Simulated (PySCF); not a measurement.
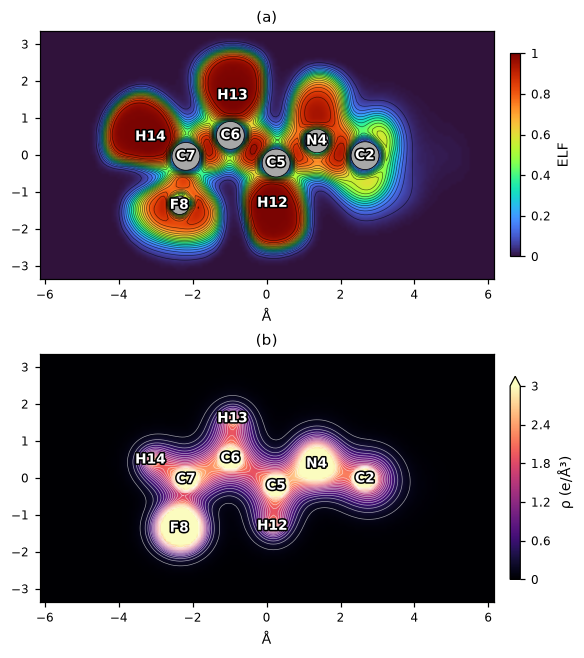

The picture shows: C5H6FNO (SMILES CC(=O)/N=C/C=C\F). (a) ELF; (b) total electron density on the plane of atoms C6, C7 and H14. Grey discs cover the atomic cores in the ELF map.

Geometry: GFN2-xTB.

Theory: PBE0/pcSseg-1, SCF density, gas phase, non-relativistic in PySCF.

```xyz
14

C    -2.5894   -0.2969    0.8291
C    -1.7316    0.4131   -0.2003
O    -2.1609    0.9058   -1.2152
N    -0.4486    0.5681    0.2218
C     0.6412   -0.0030   -0.0412
C     1.8748    0.4588    0.5578
C     3.0562   -0.1142    0.3423
F     3.2018   -1.1853   -0.4388
H    -2.2762   -1.3365    0.9048
H    -2.4661    0.1730    1.8013
H    -3.6301   -0.2493    0.5220
H     0.7130   -0.8642   -0.7111
H     1.8178    1.3214    1.2016
H     3.9975    0.2087    0.7638
```

**Interpret the plot.**

- Atoms in the plane: C, N, F and H.
- C–N (1.26 Å): ρ is about 2.8 e/Å³ halfway; the ELF peaks at about 0.90 between the atoms (a short, multiple covalent bond).
- C–C (1.33 Å): the density is about 2.3 e/Å³ at the midpoint; the ELF peaks at about 0.95 between the atoms: a multiple bond.
- C–F (1.33 Å): the density is about 2.3 e/Å³ at the midpoint; the ELF peaks at about 0.85 between the atoms, as expected for a shared but strongly polarised pair.
- C–H (1.08 Å): the density is about 2 e/Å³ at the midpoint; the ELF climbs to about 1 towards the hydrogen, as it does in any bond to H; a covalent bond by its length.
- C–N (1.36 Å): ρ at the midpoint is about 2.3 e/Å³; the ELF peaks at about 0.95 between the atoms, as expected for a covalent bond.
- The ELF also peaks beside F8 and N4, away from the bonds: lone-pair regions.

Time and hardware: the PBE0/pcSseg-1 NMR shielding run behind this (14 atoms in its input) took 25 s on one thread of Arm Neoverse V1, with a peak memory of 0.73 GiB. The host was shared with other jobs, which can slow a run.
